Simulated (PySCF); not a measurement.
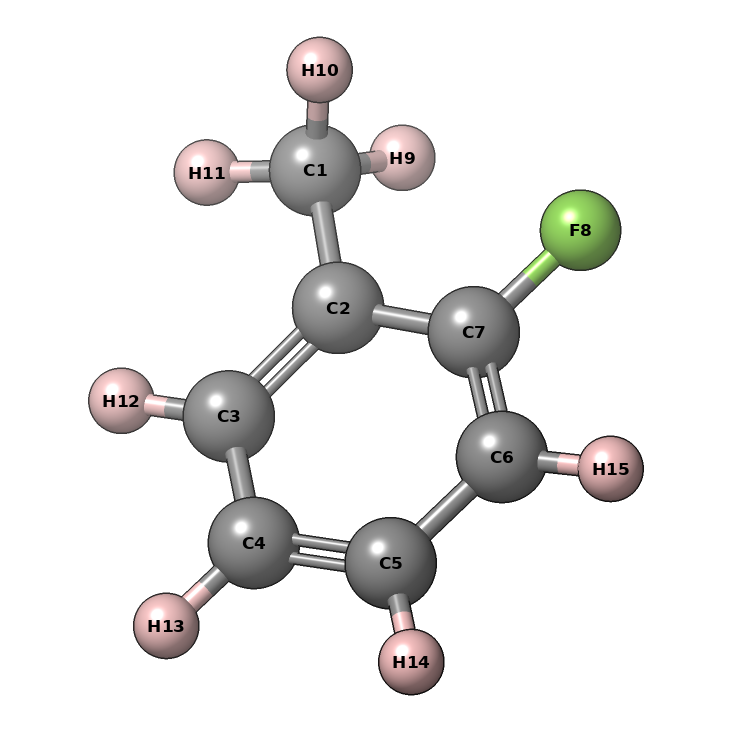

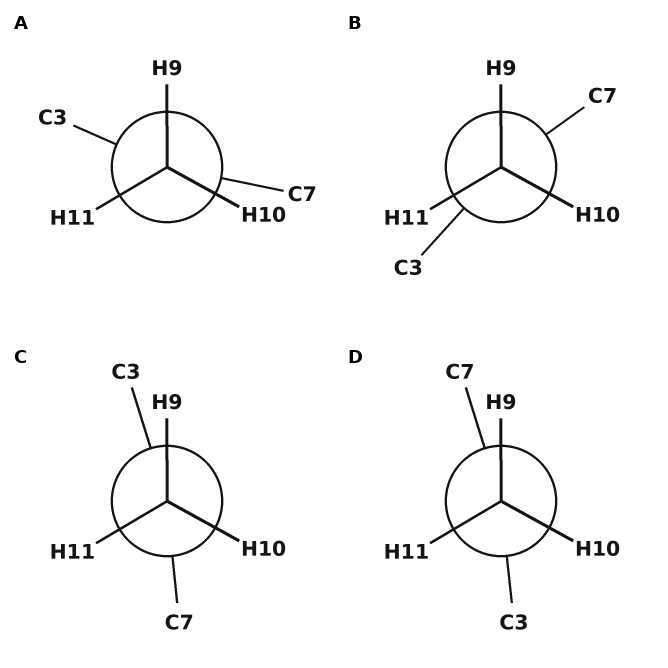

Atoms fade into the background with distance from the viewer. Bonds that would overlap in a projection are set slightly apart. The computed structure is the end point of a PBE0-D3(BJ)/def2-SVP optimisation. No frequency run is at hand to confirm it as a minimum.

### Which Newman projection shows the view along C1–C2, with C1 in front?

B. The torsion angle H9–C1–C2–C3 is −126°, anticlinal.

Timing: the PBE0-D3(BJ)/def2-SVP geometry optimisation behind this (15 atoms in its input) needed 43 s of wall time on one thread (processor not recorded).
